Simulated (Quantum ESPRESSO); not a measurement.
# Ag: work function by face, part 4 of 6

Which face of Ag holds its electrons most tightly, and does packing explain the order?

Quantum ESPRESSO 7.5; plane-wave DFT, PBE, PseudoDojo norm-conserving pseudopotentials.

So far. Step 6 (Potential by pp.x of (111)): On (111) the work function under PBEsol lies +0.14 eV from PBE's. Step 7 (Relaxation with pw.x of (100), PBE): The relaxation lowers the energy by 3 meV an atom. On the free atoms the largest force ends at 0.009 eV/Å.

### Step 9. Potential by pp.x of (100)

File 100.pbe.pot.in:

```
&inputpp
  prefix = '100.pbe'
  outdir = './out'
  filplot = '100.pbe.pot.dat'
  plot_num = 11
/
```

On the command line:

```bash
OMP_NUM_THREADS=1 mpirun -n 4 pp.x -in 100.pbe.pot.in > 100.pbe.pot.out
```

The log of the run:

```text
[banner, memory and clock lines left out]
Program POST-PROC v.7.5 starts
[citation notice left out]

[...]
./out/100.pbe.save/

[...]
Calling punch_plot, plot_num =  11
     Writing data to file  100.pbe.pot.dat
     Message from routine chdens:
     namelist plot not found or invalid, exiting
```

Wall time 0.72 s (4 MPI ranks of Arm Neoverse V2, shared host); peak memory 0.12 GiB.

Numbers from this step:

```
work function of the upper face                                       : 4.130 eV
slope of the potential above                                          : 1.98e-4 eV/Å
upper vacuum line continued to the top atoms, over the Fermi level    : 4.129 eV
work function of the lower face                                       : 4.130 eV
slope of the potential below                                          : -1.43e-4 eV/Å
lower vacuum line continued to the bottom atoms, over the Fermi level : 4.130 eV
```

The potential energy, planar mean oscillates, so the rows of the table below give means over windows of 2.08 Å about each position, cut where the curve ends. Its maxima inside the range that stand out by 2 % of the span (Å: eV): 9.0: -0.660, 11.1: -0.309, 13.1: -0.309, 15.2: -0.660. Its minima: 7.9: -24.6, 10.0: -24.7, 12.1: -24.7, 14.2: -24.7, 16.2: -24.6.

Electrostatic potential energy of an electron; zero at the Fermi level. Potential energy, planar mean against z; means over each step:

| z (Å) | potential energy, planar mean (eV) |
| --- | --- |
| 1.04 | 4.13 |
| 3.12 | 4.13 |
| 5.20 | 4.03 |
| 7.28 | -8.31 |
| 9.36 | -10.7 |
| 11.44 | -10.3 |
| 13.52 | -10.3 |
| 15.60 | -10.7 |
| 17.68 | 0.836 |
| 19.76 | 4.12 |
| 21.84 | 4.13 |
| 23.92 | 4.13 |

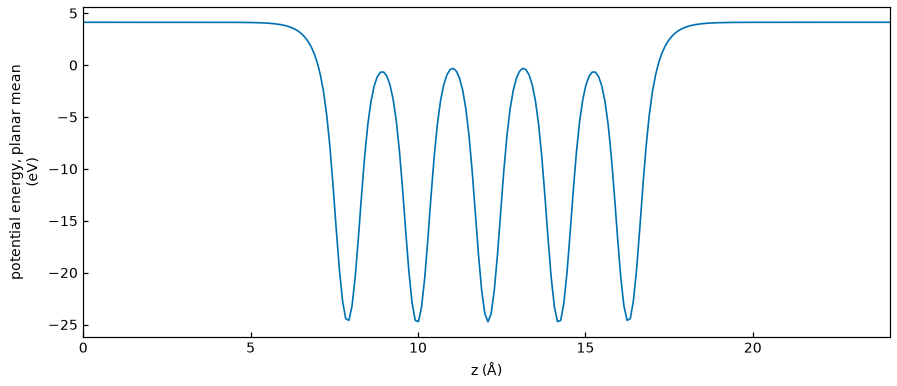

Potential energy, planar mean, plotted against z.

### Step 10. SCF with pw.x of (100), PBEsol

Level of this step: plane-wave DFT, PBEsol, PseudoDojo norm-conserving pseudopotentials (Quantum ESPRESSO 7.5).

File 100.pbesol.in:

```
&control
  prefix = '100.pbesol'
  outdir = './out'
  pseudo_dir = './pseudo'
  calculation = 'scf'
  tprnfor = .true.
/
&system
  ibrav = 0
  nat = 5
  ntyp = 1
  ecutwfc = 74
  ecutrho = 296
  occupations = 'smearing'
  smearing = 'mv'
  degauss = 0.02
/
&electrons
  conv_thr = 1e-07
  mixing_beta = 0.4
  electron_maxstep = 120
  mixing_mode = 'local-TF'
/
ATOMIC_SPECIES
  Ag  107.8682  Ag.dojo-sr-pbesol-0.4.1-standard.upf
CELL_PARAMETERS angstrom
  2.89206673505298 0.00000000000000 0.00000000000000
  0.00000000000000 2.89206673505298 0.00000000000000
  0.00000000000000 0.00000000000000 24.18000000000000
ATOMIC_POSITIONS crystal
  Ag  0.000000000000 0.000000000000 0.326602437500
  Ag  0.500000000000 0.500000000000 0.412437775000
  Ag  0.000000000000 0.000000000000 0.500000000000
  Ag  0.500000000000 0.500000000000 0.587562225000
  Ag  0.000000000000 0.000000000000 0.673397562500
K_POINTS automatic
  10 10 1 0 0 0
```

On the command line:

```bash
OMP_NUM_THREADS=1 mpirun -n 4 pw.x -nk 4 -in 100.pbesol.in > 100.pbesol.out
```

The log of the run:

```text
[banner, memory and clock lines left out]
Program PWSCF v.7.5 starts
[...]
Message from routine setup:
[...]
number of electrons       =        95.00
     number of Kohn-Sham states=           58
     kinetic-energy cutoff     =      74.0000  Ry
     charge density cutoff     =     296.0000  Ry
[...]
number of k points=    21  Marzari-Vanderbilt smearing, width (Ry)=  0.0200
[...]
Dense  grid:   117155 G-vectors     FFT dimensions: (  30,  30, 256)
[...]
negative rho (up, down):  9.749E-06 0.000E+00
     Starting wfcs are   50 randomized atomic wfcs +    8 random wfcs
[...]
estimated scf accuracy    <       0.31986406 Ry
[...]
estimated scf accuracy    <       0.10627242 Ry
[...]
estimated scf accuracy    <       0.00790316 Ry
[...]
estimated scf accuracy    <       0.00107688 Ry
[...]
estimated scf accuracy    <       0.00040186 Ry
[...]
estimated scf accuracy    <       0.00014013 Ry
[...]
estimated scf accuracy    <       0.00005790 Ry
[...]
estimated scf accuracy    <       0.00001114 Ry
[...]
negative rho (up, down):  1.029E-06 0.000E+00
[...]
estimated scf accuracy    <       0.00000388 Ry
[...]
estimated scf accuracy    <       0.00000046 Ry
[...]
the Fermi energy is     4.8533 ev
!    total energy              =   -1548.88288022 Ry
     estimated scf accuracy    <       0.00000010 Ry
     smearing contrib. (-TS)   =      -0.00109375 Ry
     internal energy E=F+TS    =   -1548.88178648 Ry
[...]
one-electron contribution =  -10081.90812108 Ry
     hartree contribution      =    5051.36777065 Ry
     xc contribution           =    -229.83191636 Ry
     ewald contribution        =    3711.49048032 Ry
     convergence has been achieved in  11 iterations
[...]
Total force =     0.020720     Total SCF correction =     0.001126
[...]
```

Wall time 82 s (4 MPI ranks); peak memory 0.95 GiB; 5.4 min of CPU time.

Numbers from this step:

| Item | Value |
| --- | --- |
| free energy | -21073.6252 eV |
| Fermi energy | 4.853 eV |

### Step 11. Potential by pp.x of (100)

File 100.pbesol.pot.in:

```
&inputpp
  prefix = '100.pbesol'
  outdir = './out'
  filplot = '100.pbesol.pot.dat'
  plot_num = 11
/
```

On the command line:

```bash
OMP_NUM_THREADS=1 mpirun -n 4 pp.x -in 100.pbesol.pot.in > 100.pbesol.pot.out
```

Elapsed: 0.72 s, on 4 MPI ranks; peak memory 0.12 GiB; 2.5 s of CPU time.

This step gave:

- work function of the upper face: 4.256 eV
- slope of the potential above: 1.62e-4 eV/Å
- upper vacuum line continued to the top atoms, over the Fermi level: 4.256 eV
- work function of the lower face: 4.256 eV
- slope of the potential below: -1.17e-4 eV/Å
- lower vacuum line continued to the bottom atoms, over the Fermi level: 4.256 eV

On (100) the work function under PBEsol lies +0.13 eV from PBE's.

[end of part 4 of 6]

[Logs are printed without paths, hosts, clocks, repeated set-up lines and the standing remarks that a program may print on its own settings, such as how far it seeks lower states.]

[Hosts, paths, dates, database ids (printed as entryN), source tags and the programs' standing remarks are cut or masked in the printed files.]

[Maps of the electrostatic potential energy from the unnamed code leave out the sawtooth potential of an applied field or a dipole correction, so their vacuum need not be flat; planar profiles and work functions include it.]
